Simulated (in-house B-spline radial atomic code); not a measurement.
# Hg⁶⁷⁺: excited configurations in jj coupling

Wanted: excitation energies of Hg⁶⁷⁺ as differences of total energies (ΔSCF).

The numbers are computed with in-house B-spline radial atomic code version 1 (Dirac-Hartree-Fock, average of configuration, Fermi nucleus, basis-set limit), except any that are marked as measured or tabulated.

### Step 1. What is computed

```
element       : mercury (Z = 80)
charge        : +67
electrons     : 13
configuration : 1s2 2s2 2p6 3s2 3p-1
Hamiltonian   : Dirac-Coulomb
nucleus       : Fermi, rms radius 5.465 fm
```

In configurations, a minus sign after the shell means j = l − 1/2 and a plus sign j = l + 1/2; the count of electrons follows.

Settings, as recorded:

```ini
Z = 80
electrons = 13.0
configuration = 1s2 2s2 2p6 3s2 3p-1
hamiltonian = dirac
method = hf
spin_polarised = False
nucleus = fermi
rms_radius = 5.4648
mass_number = 202
atomic_mass = 201.970643604
speed_of_light = 137.035999084
```

From the earlier run of the reference: total energy -14112.439963 hartree. Levels, eight at most:

```
orbital  occupation  energy (eV)  <r> (bohr)
  1s1/2           2     -89584.9     0.01658
  2s1/2           2     -20592.9     0.06825
  2p1/2           2     -20027.2     0.05617
  2p3/2           4     -18011.5     0.06448
  3s1/2           2     -8346.98      0.1659
  3p1/2           1     -8176.15      0.1553
```

### Step 2. 1s2 2s2 2p6 3s2 4p+1

Changes to the settings of step 1:

```diff
@@ -2,3 +2,3 @@
 electrons = 13.0
-configuration = 1s2 2s2 2p6 3s2 3p-1
+configuration = 1s2 2s2 2p6 3s2 4p+1
 hamiltonian = dirac
```

Main fields of the result record, rounded:

```text
{
  "status": "converged",
  "iterations": 7,
  "energy [hartree]": {"total": -13966.2529041, "kinetic": 16707.8685355, "nuclear": -31616.8407979, "coulomb": 1102.79975625, "exact_exchange": -160.080397968},
  "breit [hartree]": {"gaunt": 19.26507, "retardation": -1.696027, "frequency_dependence": -0.4040963},
  "qed [hartree]": {"self_energy": 18.73528, "uehling": -3.897484, "wichmann_kroll": 0.1731722},
  "recoil [hartree]": 0.02829525,
  "total_with_corrections [hartree]": -13934.0486918,
  "orbitals [hartree, bohr; first row names the columns]": [
    ["name", "occ", "eps", "<r>"],
    ["1s1/2", 2.0, -3296.6011, 0.016576],
    ["2s1/2", 2.0, -760.02768, 0.068195],
    ["2p1/2", 2.0, -739.10034, 0.056142],
    ["2p3/2", 4.0, -665.29507, 0.064409],
    ["3s1/2", 2.0, -308.31499, 0.16553],
    ["4p3/2", 1.0, -154.26514, 0.31554]
  ],
  "sum_r [bohr^k]": {"-1": 395.2602, "1": 1.186061, "2": 0.21575},
  "energy_minus_base [hartree]": 146.187059,
  "energy_minus_base_with_corrections [hartree]": 145.789106
}
```

It took 0.18 s on 1 thread, shared host.

energy_minus_base is the energy less that of the reference run.

### Step 3. Configuration 1s2 2s2 2p6 3s1 3p+1 4s1

Changes to the settings of step 2:

```diff
@@ -2,3 +2,3 @@
 electrons = 13.0
-configuration = 1s2 2s2 2p6 3s2 4p+1
+configuration = 1s2 2s2 2p6 3s1 3p+1 4s1
 hamiltonian = dirac
```

Results of the run:

```text
{
  "status": "converged",
  "iterations": 16,
  "energy [hartree]": {"total": -13950.9163733, "kinetic": 16659.918348, "nuclear": -31553.6361444, "coulomb": 1098.00043716, "exact_exchange": -155.199014023},
  "breit [hartree]": {"gaunt": 19.27256, "retardation": -1.716136, "frequency_dependence": -0.4227023},
  "qed [hartree]": {"self_energy": 18.56884, "uehling": -3.859171, "wichmann_kroll": 0.1715388},
  "recoil [hartree]": 0.02806015,
  "total_with_corrections [hartree]": -13918.8733792,
  "orbitals [hartree, bohr; first row names the columns]": [
    ["name", "occ", "eps", "<r>"],
    ["1s1/2", 2.0, -3296.5696, 0.016577],
    ["2s1/2", 2.0, -759.83744, 0.068239],
    ["2p1/2", 2.0, -739.00436, 0.056146],
    ["2p3/2", 4.0, -665.31561, 0.064408],
    ["3s1/2", 1.0, -287.44729, 0.22041],
    ["3p3/2", 1.0, -282.06702, 0.16701],
    ["4s1/2", 1.0, -186.51534, 0.25281]
  ],
  "sum_r [bohr^k]": {"-1": 394.4696, "1": 1.179783, "2": 0.2103985},
  "energy_minus_base [hartree]": 161.52359,
  "energy_minus_base_with_corrections [hartree]": 160.964418
}
```

Wall time 0.4 s (1 thread, shared host).

### Step 4. 1s2 2s2 2p6 3s1 3p-1 6d-1

Changes to the settings of step 3:

```diff
@@ -2,3 +2,3 @@
 electrons = 13.0
-configuration = 1s2 2s2 2p6 3s1 3p+1 4s1
+configuration = 1s2 2s2 2p6 3s1 3p-1 6d-1
 hamiltonian = dirac
```

Results of the run:

```text
{
  "status": "converged",
  "iterations": 7,
  "energy [hartree]": {"total": -13871.940563, "kinetic": 16605.8657459, "nuclear": -31400.7035551, "coulomb": 1077.43949437, "exact_exchange": -154.542248056},
  "breit [hartree]": {"gaunt": 19.37004, "retardation": -1.701468, "frequency_dependence": -0.3913277},
  "qed [hartree]": {"self_energy": 18.43279, "uehling": -3.841632, "wichmann_kroll": 0.1708457},
  "recoil [hartree]": 0.02760227,
  "total_with_corrections [hartree]": -13839.8737096,
  "orbitals [hartree, bohr; first row names the columns]": [
    ["name", "occ", "eps", "<r>"],
    ["1s1/2", 2.0, -3298.1582, 0.016578],
    ["2s1/2", 2.0, -761.44414, 0.068256],
    ["2p1/2", 2.0, -741.08319, 0.056124],
    ["2p3/2", 4.0, -666.83246, 0.064415],
    ["3s1/2", 1.0, -310.4017, 0.16534],
    ["3p1/2", 1.0, -303.70838, 0.1547],
    ["6d3/2", 1.0, -66.232376, 0.72471]
  ],
  "sum_r [bohr^k]": {"-1": 392.5577, "1": 1.584329, "2": 0.692544},
  "energy_minus_base [hartree]": 240.4994,
  "energy_minus_base_with_corrections [hartree]": 239.964088
}
```

Wall time 0.26 s (1 thread, shared host).

### Step 5. 1s2 2s2 2p6 3s1 3p-1 7g-1

Changes to the settings of step 4:

```diff
@@ -2,3 +2,3 @@
 electrons = 13.0
-configuration = 1s2 2s2 2p6 3s1 3p-1 6d-1
+configuration = 1s2 2s2 2p6 3s1 3p-1 7g-1
 hamiltonian = dirac
```

Results of the run:

```text
{
  "status": "converged",
  "iterations": 7,
  "energy [hartree]": {"total": -13853.1734844, "kinetic": 16585.4152174, "nuclear": -31355.5521642, "coulomb": 1071.36247708, "exact_exchange": -154.399014664},
  "breit [hartree]": {"gaunt": 19.34153, "retardation": -1.695936, "frequency_dependence": -0.391583},
  "qed [hartree]": {"self_energy": 18.4333, "uehling": -3.841769, "wichmann_kroll": 0.1708517},
  "recoil [hartree]": 0.02760308,
  "total_with_corrections [hartree]": -13821.1294899,
  "orbitals [hartree, bohr; first row names the columns]": [
    ["name", "occ", "eps", "<r>"],
    ["1s1/2", 2.0, -3298.7258, 0.016578],
    ["2s1/2", 2.0, -761.94529, 0.068251],
    ["2p1/2", 2.0, -741.58817, 0.056118],
    ["2p3/2", 4.0, -667.34679, 0.064408],
    ["3s1/2", 1.0, -310.76039, 0.16531],
    ["3p1/2", 1.0, -304.07879, 0.15466],
    ["7g7/2", 1.0, -47.465164, 0.92611]
  ],
  "sum_r [bohr^k]": {"-1": 391.9933, "1": 1.785601, "2": 1.069386},
  "energy_minus_base [hartree]": 259.266479,
  "energy_minus_base_with_corrections [hartree]": 258.708308
}
```

Run time: 0.3 s. Hardware: 1 thread, shared host.

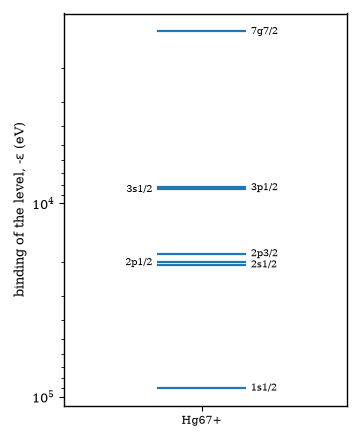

Orbital energies of this run on a logarithmic scale.

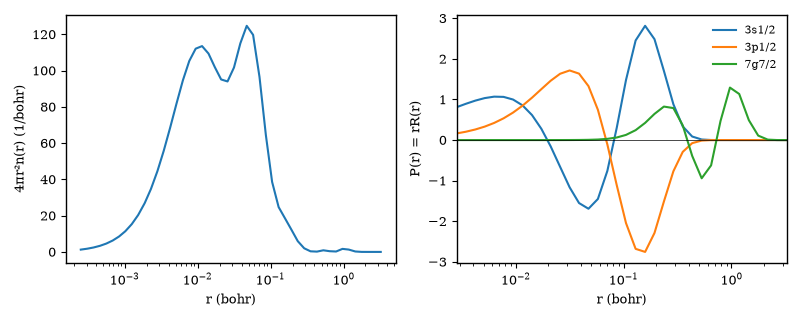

Radial density (left) and the radial functions of 3s1/2, 3p1/2, 7g7/2 (right).

On the record's full grid the radial density has clear maxima near r = 0.011, 0.047, 0.53, 0.97 bohr.

X-ray form factor of the spherical density:

```
sinθ/λ (1/Å)  f (electrons)
           0         13.000
         0.1         12.923
         0.2         12.716
         0.3         12.436
         0.4         12.154
         0.6         11.760
         0.8         11.582
           1         11.396
         1.4         10.742
         1.8         10.073
         2.5          8.813
           4          6.510
           6          4.328
```

### Step 6. Configuration 1s2 2s2 2p-1 2p+4 3s2 3p+1 4s1

Changes to the settings of step 5:

```diff
@@ -2,3 +2,3 @@
 electrons = 13.0
-configuration = 1s2 2s2 2p6 3s1 3p-1 7g-1
+configuration = 1s2 2s2 2p-1 2p+4 3s2 3p+1 4s1
 hamiltonian = dirac
```

Results of the run:

```text
{
  "status": "converged",
  "iterations": 7,
  "energy [hartree]": {"total": -13522.8608626, "kinetic": 16096.0695713, "nuclear": -30480.8501101, "coulomb": 1002.59341652, "exact_exchange": -140.673740371},
  "breit [hartree]": {"gaunt": 17.39177, "retardation": -1.551297, "frequency_dependence": -0.4235273},
  "qed [hartree]": {"self_energy": 18.83505, "uehling": -3.905025, "wichmann_kroll": 0.1732555},
  "recoil [hartree]": 0.02871515,
  "total_with_corrections [hartree]": -13492.3119178,
  "orbitals [hartree, bohr; first row names the columns]": [
    ["name", "occ", "eps", "<r>"],
    ["1s1/2", 2.0, -3309.7249, 0.016565],
    ["2s1/2", 2.0, -766.05429, 0.067937],
    ["2p1/2", 1.0, -747.83622, 0.055819],
    ["2p3/2", 4.0, -672.49555, 0.06405],
    ["3s1/2", 2.0, -310.58684, 0.16464],
    ["3p3/2", 1.0, -284.40365, 0.16592],
    ["4s1/2", 1.0, -165.98698, 0.30684]
  ],
  "sum_r [bohr^k]": {"-1": 381.0605, "1": 1.283059, "2": 0.2357443},
  "energy_minus_base [hartree]": 589.579101,
  "energy_minus_base_with_corrections [hartree]": 587.52588
}
```

Run time: 0.2 s. Hardware: 1 thread, shared host.

### Step 7. Run with 1s2 2s2 2p6 3s2 3p+1

Changes to the settings of step 6:

```diff
@@ -2,3 +2,3 @@
 electrons = 13.0
-configuration = 1s2 2s2 2p-1 2p+4 3s2 3p+1 4s1
+configuration = 1s2 2s2 2p6 3s2 3p+1
 hamiltonian = dirac
```

Results of the run:

```text
{
  "status": "converged",
  "iterations": 7,
  "energy [hartree]": {"total": -14092.7196231, "kinetic": 16839.8845724, "nuclear": -31907.819381, "coulomb": 1137.28423895, "exact_exchange": -162.069053484},
  "breit [hartree]": {"gaunt": 19.48584, "retardation": -1.739456, "frequency_dependence": -0.4201371},
  "qed [hartree]": {"self_energy": 18.75636, "uehling": -3.896267, "wichmann_kroll": 0.1731303},
  "recoil [hartree]": 0.02839388,
  "total_with_corrections [hartree]": -14060.3317604,
  "orbitals [hartree, bohr; first row names the columns]": [
    ["name", "occ", "eps", "<r>"],
    ["1s1/2", 2.0, -3293.0852, 0.016578],
    ["2s1/2", 2.0, -757.21728, 0.068234],
    ["2p1/2", 2.0, -736.10101, 0.05618],
    ["2p3/2", 4.0, -662.51393, 0.064453],
    ["3s1/2", 2.0, -306.94904, 0.16591],
    ["3p3/2", 1.0, -280.74368, 0.16746]
  ],
  "sum_r [bohr^k]": {"-1": 398.8974, "1": 1.039065, "2": 0.1353561},
  "energy_minus_base [hartree]": 19.7203401,
  "energy_minus_base_with_corrections [hartree]": 19.5060373
}
```

It took 0.16 s on 1 thread, shared host.

### Step 8. Energies above the reference

| net move | configuration | energy above the reference (eV) | with Breit, QED, recoil (eV) | largest <r> (bohr) |
| --- | --- | --- | --- | --- |
| 3p1/2 → 3p3/2 | 1s2 2s2 2p6 3s2 3p+1 | 536.62 | 530.79 | 0.167 |
| 3p1/2 → 4p3/2 | 1s2 2s2 2p6 3s2 4p+1 | 3977.95 | 3967.12 | 0.316 |
| 3p1/2, 3s → 3p3/2, 4s | 1s2 2s2 2p6 3s1 3p+1 4s1 | 4395.28 | 4380.06 | 0.253 |
| 3s → 6d3/2 | 1s2 2s2 2p6 3s1 3p-1 6d-1 | 6544.32 | 6529.76 | 0.725 |
| 3s → 7g7/2 | 1s2 2s2 2p6 3s1 3p-1 7g-1 | 7055.00 | 7039.81 | 0.926 |
| 2p1/2, 3p1/2 → 3p3/2, 4s | 1s2 2s2 2p-1 2p+4 3s2 3p+1 4s1 | 16043.3 | 15987.4 | 0.307 |

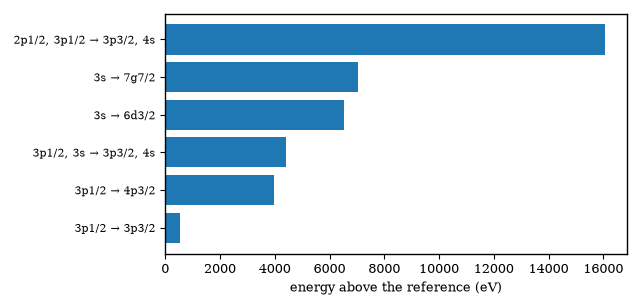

The configurations in order of energy, labelled by the net move of electrons.

**Reading.** The lowest of them is 3p1/2 → 3p3/2 at 536.62 eV and the highest 2p1/2, 3p1/2 → 3p3/2, 4s at 16043.3 eV. 1 of them lies more than 2 % above the ionisation threshold that Koopmans' theorem gives (8176.15 eV), where such states can decay by emitting an electron. Two partly filled shells share a symmetry and can mix in the average, which may lower the energy, for: 3p1/2, 3s → 3p3/2, 4s. These are averages over configurations, without correlation, not spectroscopic levels.
